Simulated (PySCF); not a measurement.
```xyz
16
charge -1, multiplicity 1
C    -0.9306   -2.1569    1.3347
C    -0.9121   -1.0421    0.5916
C    -2.1802   -0.4272    0.0666
O     0.2073   -0.4374    0.2828
Si    0.3778    0.8499   -0.8510
C     2.2910    1.1701   -0.5170
C     2.5374    1.7528    0.7394
N     2.6657    2.2503    1.7744
H    -1.8548   -2.6451    1.5908
H    -0.0213   -2.5927    1.7109
H    -3.0477   -1.0415    0.2981
H    -2.3109    0.5656    0.4955
H    -2.0737   -0.2950   -1.0116
H    -0.2038    1.9872   -0.0607
H     2.8263    0.2249   -0.6114
H     2.6221    1.8460   -1.3095
```

Describe the molecule in this file.

It has 16 atoms: 5 carbon, 8 hydrogen, 1 nitrogen, 1 oxygen and 1 silicon (C5H8NOSi(-)). Its SMILES string is `C=C(C)O[SiH-]CC#N`. It has no ring. Among its groups: nitrile, alkene, Si–H bond, Si–O bond. This geometry has C1 symmetry. Coordination: 2 C trigonal planar; 2 C tetrahedral; 1 O bent; 1 Si trigonal pyramidal; 1 C linear.

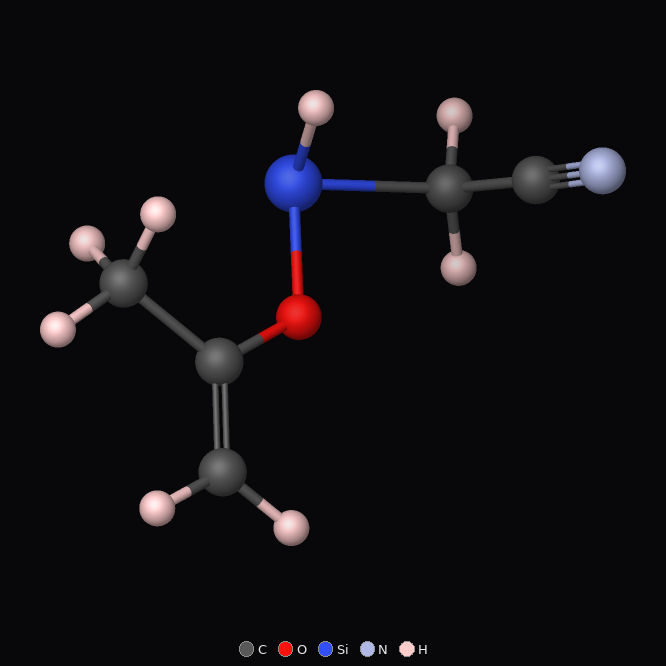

(Drawn from a calculation with PySCF.)

Run time: the TDDFT PBE0/def2-SVPD run behind this (16 atoms in its input) needed 83 s of wall time on one thread of Arm Neoverse N1, with a peak memory of 0.93 GiB. The host was shared, so the time is rough.
